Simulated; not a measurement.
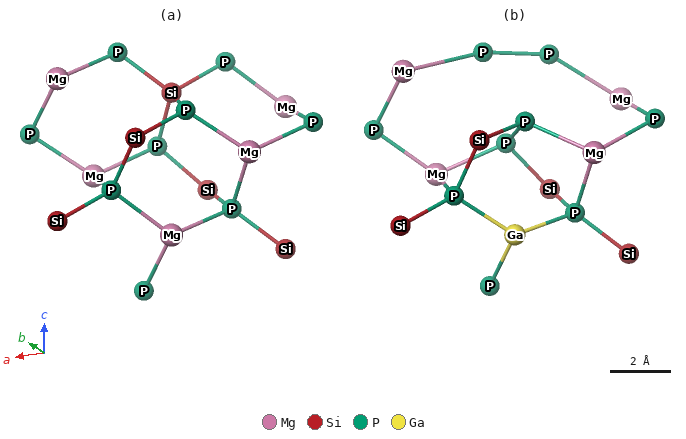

Left: perfect MgSiP₂. Right: the same region with a pair of point defects, after relaxing the atoms in a supercell of 64 sites. The picture is a ball-and-stick view of the atoms within 5.4 Å of one point, in a slice 5.0 Å thick across the line of sight, seen from a free direction.

All numbers below come from an electronic-structure code, DFT, PBEsol, PAW, plane waves. Set-up: plane-wave cutoff 420 eV; k-point mesh 1 × 1 × 1; mesh shifted by (0.25, 0.25, 0.25); no spin polarisation. Fermi-Dirac smearing of 0.01 eV. A uniform background neutralises the charged cell. The axes drawn are those of the host's conventional cell.

Question: Which defect is it?

Answer: A magnesium atom is replaced by gallium and a silicon atom is taken out (a vacancy), the two sites 5.0 Å apart.

The charge state of the cell is +1.

Question: What does the relaxation do around it?

Answer: In the host the Mg atom has 4 P at 2.54 Å; the Ga atom ends with 4 P at 2.43 to 2.44 Å. Around the empty Si site the host had 4 P at 2.25 Å; after relaxation the nearest atoms are 4 P at 1.71 to 1.91 Å. Of the host's atoms, a phosphorus atom moves furthest from its site, by 0.78 Å.

Limits of the set-up: the cell is charged, on a uniform background, and energies carry no finite-size correction.

The PBEsol relaxation behind this (63 atoms in its input) took 1.8 min on 7 threads of Arm Neoverse V2. The command was `dft run in.yaml --threads 7 --pin off --max-ram 13300MiB --runs-dir r --events-out ev --progress --plain`. The machine was shared, so the time is rough. The program was a development build.
